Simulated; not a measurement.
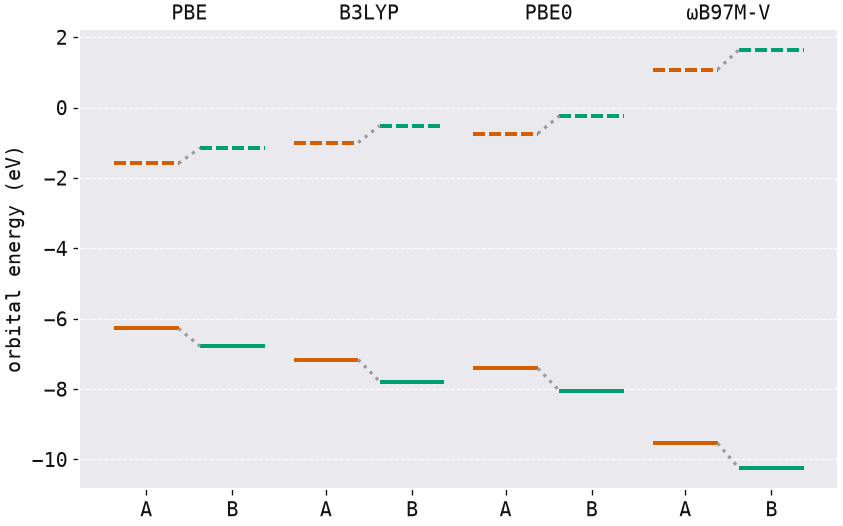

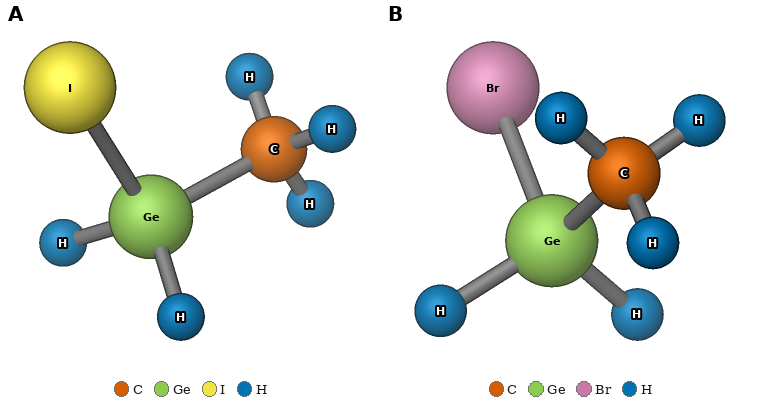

One change: A, CH₅GeI (SMILES [CH3][GeH2][I]), becomes B, CH₅BrGe (SMILES [CH3][GeH2][Br]). I on Ge is replaced by Br. HOMO (solid) and LUMO (dashed) computed in def2-TZVPP at PBE0-D4/def2-TZVP geometries, both minima by their frequencies, gas phase. Empty levels above zero depend strongly on the basis.

What does the change do to HOMO and LUMO?

PBE: the HOMO falls by 0.51 eV, the LUMO rises by 0.44 eV, and the separation goes from 4.69 to 5.64 eV. B3LYP: the HOMO falls by 0.62 eV, the LUMO rises by 0.48 eV, and the separation goes from 6.17 to 7.28 eV. PBE0: the HOMO falls by 0.64 eV, the LUMO rises by 0.50 eV, and the separation goes from 6.68 to 7.81 eV. ωB97M-V: the HOMO falls by 0.72 eV, the LUMO rises by 0.57 eV, and the separation goes from 10.62 to 11.90 eV.

Do the functionals agree on the effect?

They agree on the direction for both levels; the HOMO shift lies between −0.72 and −0.51 eV and the LUMO shift between 0.44 and 0.57 eV, while the separations themselves differ by up to 6.3 eV between functionals.

Known limits of this run: core potentials past krypton; spin-orbit coupling is left out, and with I it can shift these values.
